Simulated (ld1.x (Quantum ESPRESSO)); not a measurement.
**Run report: No, pseudopotential generation (part 2 of 2)**

The same run, continued: nobelium (No, Z = 102), core [Rn], reference valence 5f14 6d0 7s1 7p0 (an ion of charge +1), valence charge 16. Method: PAW potential, PBE, fully relativistic, made with ld1.x (Quantum ESPRESSO) 7.5.

## The program's output, continued
```
     s(1S/1S) =  1.000000  <r> =   0.0116  <r2> =    0.0002  r(max) =   0.0066
     s(2S/2S) =  1.000000  <r> =   0.0477  <r2> =    0.0028  r(max) =   0.0408
     s(2P/2P) =  1.000000  <r> =   0.0380  <r2> =    0.0019  r(max) =   0.0291
     s(2P/2P) =  1.000000  <r> =   0.0497  <r2> =    0.0030  r(max) =   0.0388
     s(3S/3S) =  1.000000  <r> =   0.1251  <r2> =    0.0181  r(max) =   0.1165
     s(3P/3P) =  1.000000  <r> =   0.1168  <r2> =    0.0161  r(max) =   0.1081
     s(3P/3P) =  1.000000  <r> =   0.1377  <r2> =    0.0221  r(max) =   0.1271
     s(4S/4S) =  1.000000  <r> =   0.2695  <r2> =    0.0822  r(max) =   0.2592
     s(4P/4P) =  1.000000  <r> =   0.2665  <r2> =    0.0810  r(max) =   0.2528
     s(4P/4P) =  1.000000  <r> =   0.3060  <r2> =    0.1064  r(max) =   0.2938
     s(3D/3D) =  1.000000  <r> =   0.1180  <r2> =    0.0164  r(max) =   0.0978
     s(3D/3D) =  1.000000  <r> =   0.1240  <r2> =    0.0179  r(max) =   0.1028
     s(5S/5S) =  1.000000  <r> =   0.5454  <r2> =    0.3329  r(max) =   0.5221
     s(5P/5P) =  1.000000  <r> =   0.5611  <r2> =    0.3539  r(max) =   0.5353
     s(5P/5P) =  1.000000  <r> =   0.6439  <r2> =    0.4657  r(max) =   0.6065
     s(4D/4D) =  1.000000  <r> =   0.2991  <r2> =    0.1031  r(max) =   0.2794
     s(4D/4D) =  1.000000  <r> =   0.3103  <r2> =    0.1107  r(max) =   0.2901
     s(6S/6S) =  1.000000  <r> =   1.2070  <r2> =    1.6310  r(max) =   1.0915
     s(5D/5D) =  1.000000  <r> =   0.7009  <r2> =    0.5582  r(max) =   0.6457
     s(5D/5D) =  1.000000  <r> =   0.7290  <r2> =    0.6040  r(max) =   0.6620
     s(4F/4F) =  1.000000  <r> =   0.2921  <r2> =    0.0990  r(max) =   0.2405
     s(4F/4F) =  1.000000  <r> =   0.2974  <r2> =    0.1025  r(max) =   0.2435
     s(6P/6P) =  1.000000  <r> =   1.3476  <r2> =    2.0497  r(max) =   1.1913
     s(6P/6P) =  1.000000  <r> =   1.6472  <r2> =    3.0750  r(max) =   1.4191
     s(5F/5F) =  1.000000  <r> =   1.0356  <r2> =    1.3304  r(max) =   0.7788
     s(5F/5F) =  1.000000  <r> =   1.0808  <r2> =    1.4665  r(max) =   0.7985
     s(6D/6D) =  1.000000  <r> =   2.9226  <r2> =   10.2901  r(max) =   2.1171
     s(6D/6D) =  1.000000  <r> =   3.1702  <r2> =   12.0907  r(max) =   2.3106
     s(7S/7S) =  1.000000  <r> =   3.4107  <r2> =   13.1025  r(max) =   2.9301
     s(7P/7P) =  1.000000  <r> =   4.3108  <r2> =   21.0034  r(max) =   3.6694
     s(7P/7P) =  1.000000  <r> =   5.0954  <r2> =   29.1773  r(max) =   4.4261

     ------------------------ End of All-electron run ------------------------

     Computing logarithmic derivative in   4.29004
     Computing logarithmic derivative in   4.29004
     Computing the partial wave expansion
     R is outside the sphere for l=    0 j= 0.50
     R is outside the sphere for l=    0 j= 0.50
     R is outside the sphere for l=    1 j= 0.50
     R is outside the sphere for l=    1 j= 0.50
     R is outside the sphere for l=    1 j= 1.50
     R is outside the sphere for l=    1 j= 1.50
     R is outside the sphere for l=    2 j= 1.50
     R is outside the sphere for l=    2 j= 1.50
     R is outside the sphere for l=    2 j= 2.50
     R is outside the sphere for l=    2 j= 2.50
     R is outside the sphere for l=    3 j= 2.50
     R is outside the sphere for l=    3 j= 2.50
     R is outside the sphere for l=    3 j= 3.50
     R is outside the sphere for l=    3 j= 3.50

     ---------------------- Testing the pseudopotential ----------------------

     No
     dirac relativistic calculation

     atomic number is102.00   valence charge is 16.00
     dft = SLA  PW   PBX  PBC   lsd =0 sic =0 latt =0  beta=0.20 tr2=1.0E-14
     mesh =1299 r(mesh) =  99.48702 xmin = -7.00 dx = 0.01250

     n l  j  nl             e AE (Ry)       e PS (Ry)    De AE-PS (Ry)
     4 3 2.5 5F   1( 6.00)       -1.02259       -1.02259        0.00000
     4 3 3.5 5F   1( 8.00)       -0.85111       -0.85113        0.00002
     3 2 1.5 6D   1( 0.00)       -0.47094       -0.47094        0.00000
     3 2 2.5 6D   1( 0.00)       -0.42577       -0.42577        0.00000
     1 0 0.5 7S   1( 1.00)       -0.72122       -0.72122       -0.00000
     2 1 0.5 7P   1( 0.00)       -0.44839       -0.44838       -0.00000
     2 1 1.5 7P   1( 0.00)       -0.36059       -0.36059       -0.00000

     eps = 2.8E-16  iter =  6

     Etot =  -73623.656248 Ry,  -36811.828124 Ha,-1001700.873497 eV
     Etotps = -1313.148982 Ry,    -656.574491 Ha,  -17866.302080 eV

     Ekin =     602.137618 Ry,     301.068809 Ha,    8192.499654 eV
     Encl =    -926.634385 Ry,    -463.317193 Ha,  -12607.503080 eV
     Ehrt =     179.497449 Ry,      89.748725 Ha,    2442.187208 eV
     Ecxc =   -1168.149665 Ry,    -584.074832 Ha,  -15893.485863 eV
     (Ecc =     -26.973585 Ry,     -13.486793 Ha,    -366.994321 eV)

     ---------------------- End of pseudopotential test ----------------------
```

## Output of the test run (extracts)
```
     ---------------------- Testing the pseudopotential ----------------------

     No
     dirac relativistic calculation

     atomic number is102.00   valence charge is 16.00
     dft =SLA  PW   PBX  PBC   lsd =0 sic =0 latt =0  beta=0.20 tr2=1.0E-14
     mesh =1299 r(mesh) =  99.48702 xmin = -7.00 dx = 0.01250

     n l  j  nl             e AE (Ry)       e PS (Ry)    De AE-PS (Ry)
     4 3 2.5 5F   1( 6.00)       -1.02259       -1.02259        0.00000
     4 3 3.5 5F   1( 8.00)       -0.85111       -0.85113        0.00002
     3 2 1.5 6D   1( 0.00)       -0.47094       -0.47094        0.00000
     3 2 2.5 6D   1( 0.00)       -0.42577       -0.42577        0.00000
     1 0 0.5 7S   1( 1.00)       -0.72122       -0.72122       -0.00000
     2 1 0.5 7P   1( 0.00)       -0.44839       -0.44838       -0.00000
     2 1 1.5 7P   1( 0.00)       -0.36059       -0.36059       -0.00000

     eps = 2.3E-16  iter =  6

     Etot =  -73623.656246 Ry,  -36811.828123 Ha,-1001700.873479 eV
     Etotps = -1313.148982 Ry,    -656.574491 Ha,  -17866.302080 eV

     Ekin =     602.137618 Ry,     301.068809 Ha,    8192.499655 eV
     Encl =    -926.634385 Ry,    -463.317193 Ha,  -12607.503080 eV
     Ehrt =     179.497449 Ry,      89.748725 Ha,    2442.187208 eV
     Ecxc =   -1168.149665 Ry,    -584.074832 Ha,  -15893.485863 eV
     (Ecc =     -26.973585 Ry,     -13.486793 Ha,    -366.994321 eV)

     ---------------------- End of pseudopotential test ----------------------

     ---------------------- Testing the pseudopotential ----------------------

     No
     dirac relativistic calculation

     atomic number is102.00   valence charge is 16.00
     dft =SLA  PW   PBX  PBC   lsd =0 sic =0 latt =0  beta=0.20 tr2=1.0E-14
     mesh =1299 r(mesh) =  99.48702 xmin = -7.00 dx = 0.01250

     n l  j  nl             e AE (Ry)       e PS (Ry)    De AE-PS (Ry)
     4 3 2.5 5F   1( 6.00)       -0.50820       -0.47200       -0.03620  !
     4 3 3.5 5F   1( 8.00)       -0.33704       -0.30189       -0.03515  !
     3 2 1.5 6D   1( 0.00)       -0.03625       -0.02267       -0.01358  !
     3 2 2.5 6D   1( 0.00)       -0.01224       -0.01224        0.00000
     1 0 0.5 7S   1( 2.00)       -0.30497       -0.31659        0.01161  !
     2 1 0.5 7P   1( 0.00)       -0.09337       -0.09337        0.00000
     2 1 1.5 7P   1( 0.00)       -0.04914       -0.04914        0.00000

     eps = 2.3E-15  iter = 34

     Etot =  -73624.164278 Ry,  -36812.082139 Ha,-1001707.785597 eV
     Etotps = -1313.665926 Ry,    -656.832963 Ha,  -17873.335457 eV
     dEtot_ae =      -0.508031 Ry
     dEtot_ps =      -0.516944 Ry,   Delta E=       0.008912 Ry

     Ekin =     607.495424 Ry,     303.747712 Ha,    8265.396319 eV
     Encl =    -940.415422 Ry,    -470.207711 Ha,  -12795.003635 eV
     Ehrt =     187.886492 Ry,      93.943246 Ha,    2556.325955 eV
     Ecxc =   -1168.632421 Ry,    -584.316211 Ha,  -15900.054095 eV
     (Ecc =     -26.973585 Ry,     -13.486793 Ha,    -366.994321 eV)

     ---------------------- End of pseudopotential test ----------------------

     ---------------------- Testing the pseudopotential ----------------------

     No
     dirac relativistic calculation

     atomic number is102.00   valence charge is 16.00
     dft =SLA  PW   PBX  PBC   lsd =0 sic =0 latt =0  beta=0.20 tr2=1.0E-14
     mesh =1299 r(mesh) =  99.48702 xmin = -7.00 dx = 0.01250

     n l  j  nl             e AE (Ry)       e PS (Ry)    De AE-PS (Ry)
     4 3 2.5 5F   1( 6.00)       -1.61670       -1.64334        0.02664  !
     4 3 3.5 5F   1( 8.00)       -1.44468       -1.47743        0.03275  !
     3 2 1.5 6D   1( 0.00)       -0.98698       -0.98698        0.00000
     3 2 2.5 6D   1( 0.00)       -0.92655       -0.92655        0.00000
     1 0 0.5 7S   1( 0.00)       -1.18834       -1.02355       -0.16479  !
     2 1 0.5 7P   1( 0.00)       -0.85347       -0.70017       -0.15330  !
     2 1 1.5 7P   1( 0.00)       -0.71426       -0.62530       -0.08895  !

     eps = 2.0E-15  iter = 37

     Etot =  -73622.703646 Ry,  -36811.351823 Ha,-1001687.912692 eV
     Etotps = -1312.223596 Ry,    -656.111798 Ha,  -17853.711553 eV
     dEtot_ae =       0.952600 Ry
     dEtot_ps =       0.925387 Ry,   Delta E=       0.027214 Ry

     Ekin =     592.277695 Ry,     296.138847 Ha,    8058.348560 eV
     Encl =    -907.458832 Ry,    -453.729416 Ha,  -12346.606385 eV
     Ehrt =     170.524591 Ry,      85.262296 Ha,    2320.105259 eV
     Ecxc =   -1167.567050 Ry,    -583.783525 Ha,  -15885.558988 eV
     (Ecc =     -26.973585 Ry,     -13.486793 Ha,    -366.994321 eV)

     ---------------------- End of pseudopotential test ----------------------

     ---------------------- Testing the pseudopotential ----------------------

     No
     dirac relativistic calculation

     atomic number is102.00   valence charge is 16.00
     dft =SLA  PW   PBX  PBC   lsd =0 sic =0 latt =0  beta=0.20 tr2=1.0E-14
     mesh =1299 r(mesh) =  99.48702 xmin = -7.00 dx = 0.01250

     n l  j  nl             e AE (Ry)       e PS (Ry)    De AE-PS (Ry)
     4 3 2.5 5F   1( 5.57)       -2.76986       -2.94789        0.17803  !
     4 3 3.5 5F   1( 7.43)       -2.58877       -2.76203        0.17326  !
     3 2 1.5 6D   1( 0.00)       -1.78766       -1.78766        0.00000
     3 2 2.5 6D   1( 0.00)       -1.69925       -1.78500        0.08576  !
     1 0 0.5 7S   1( 0.00)       -1.85219       -1.74362       -0.10858  !
     2 1 0.5 7P   1( 0.00)       -1.43637       -1.28417       -0.15220  !
     2 1 1.5 7P   1( 0.00)       -1.23121       -1.13778       -0.09343  !

     eps = 8.7E-05  iter =201

     Etot =  -73620.622036 Ry,  -36810.311018 Ha,-1001659.590943 eV
     Etotps = -1310.016135 Ry,    -655.008068 Ha,  -17823.677522 eV
     dEtot_ae =       3.034210 Ry
     dEtot_ps =       3.132847 Ry,   Delta E=      -0.098637 Ry

     Ekin =     576.288469 Ry,     288.144234 Ha,    7840.804055 eV
     Encl =    -873.485973 Ry,    -436.742986 Ha,  -11884.382092 eV
     Ehrt =     152.850476 Ry,      76.425238 Ha,    2079.636670 eV
     Ecxc =   -1165.669107 Ry,    -582.834554 Ha,  -15859.736154 eV
     (Ecc =     -26.973585 Ry,     -13.486793 Ha,    -366.994321 eV)

     ---------------------- End of pseudopotential test ----------------------
```

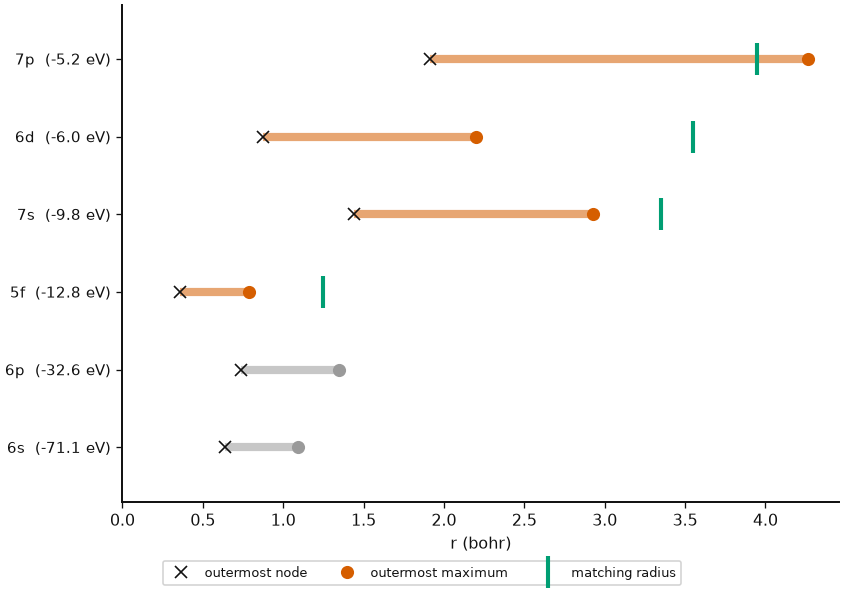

Figure 1. Outer shells of the all-electron reference atom: each bar runs from the outermost node (or the nucleus) to the outermost maximum of u(r); the tick is the radius chosen for the pseudo-wave. Shells without a tick have no pseudo-wave of their own. Levels, nodes and maxima are from ld1.x, scalar-relativistic.

- Radii against the shells: 5f: 1.25 bohr, outside the maximum; 7s: 3.35 bohr, outside the maximum; 6d: 3.55 bohr, outside the maximum; 7p: 3.95 bohr, between node and maximum. No test for ghost states or cutoffs was run on this potential, so its soundness isn't shown.

## The input
```
 &input
   title='No', zed=102., rel=2, dft='PBE', iswitch=3,
   config='[Rn] 5f14 6d0 7s1 7p0', rel_dist='average',
   nld=7, rlderiv=4.30, eminld=-3.0, emaxld=5.0, deld=0.02
 /
 &inputp
   pseudotype=3, lpaw=.true., tm=.true., lloc=-1, rcloc=1.55,
   nlcc=.true., new_core_ps=.true., rcore=1.30,
   which_augfun='BESSEL', rmatch_augfun=1.05,
   file_pseudopw='No.UPF', file_wfcaegen='ae.wfc', file_wfcncgen='nc.wfc', file_beta='beta', file_chi='chi', file_wfcusgen='us.wfc'
 /
8
7S  1  0   1.00   0.00  2.60  3.35  0.0
7S  1  0   0.00   0.55  2.60  3.35  0.0
7P  2  1   0.00   0.00  2.85  3.95  0.0
7P  2  1   0.00   3.25  2.85  3.95  0.0
6D  3  2   0.00   0.00  3.20  3.55  0.0
6D  3  2   0.00   0.55  3.20  3.55  0.0
5F  4  3  14.00   0.00  1.10  1.25  0.0
5F  4  3   0.00  -0.55  1.10  1.25  0.0
 &test
   configts(1)='5f14 6d0 7s1 7p0'
 /
```

## Input of the test run
```
 &input
   title='No', zed=102., rel=2, dft='PBE', iswitch=2,
   config='[Rn] 5f14 6d0 7s1 7p0', rel_dist='average'
 /
 &test
   file_pseudo='No.UPF', nconf=8,
   configts(1)='5f14 6d0 7s1 7p0',
   configts(2)='5f14 6d0 7s2 7p0',
   configts(3)='5f14 6d0 7s0 7p0',
   configts(4)='5f13 6d0 7s0 7p0',
   configts(5)='5f13 6d1 7s1 7p0',
   configts(6)='5f14 6d0 7s1 7p1',
   configts(7)='5f14 6d0 7s0 7p1',
   configts(8)='5f14 6d1 7s1 7p0'
 /
```

Run as:
```bash
ld1.x < No.in > No.out
```

## Results in brief

- outcome: generated
- configuration tests: test run stopped at test 4 of 7 (negative rho), 1 before it not solved
- largest excitation error among the tests solved: +370 meV (all-electron minus pseudo) for 5f14 6d0 7s0 7p0
- range over which the phases arctan(r u′/u) at the test radius agree within 0.05 rad (a looser test near the poles than one of phase shifts): s: up to about 2.2 Ry; p1/2: up to about 1.3 Ry; p3/2: between about -2.1 and 1.9 Ry; d3/2: not judged, since its reference level lies on a steep step; f5/2: up to about 2.2 Ry; f7/2: over the whole range computed; d5/2: not judged
- hardware: 1 CPU thread, shared host
- wall time: 18 s

## Remarks

An excitation error of 370 meV in its own tests makes this a poorly transferable potential. No test for ghost states or cutoffs was run on this potential, so its soundness isn't shown.
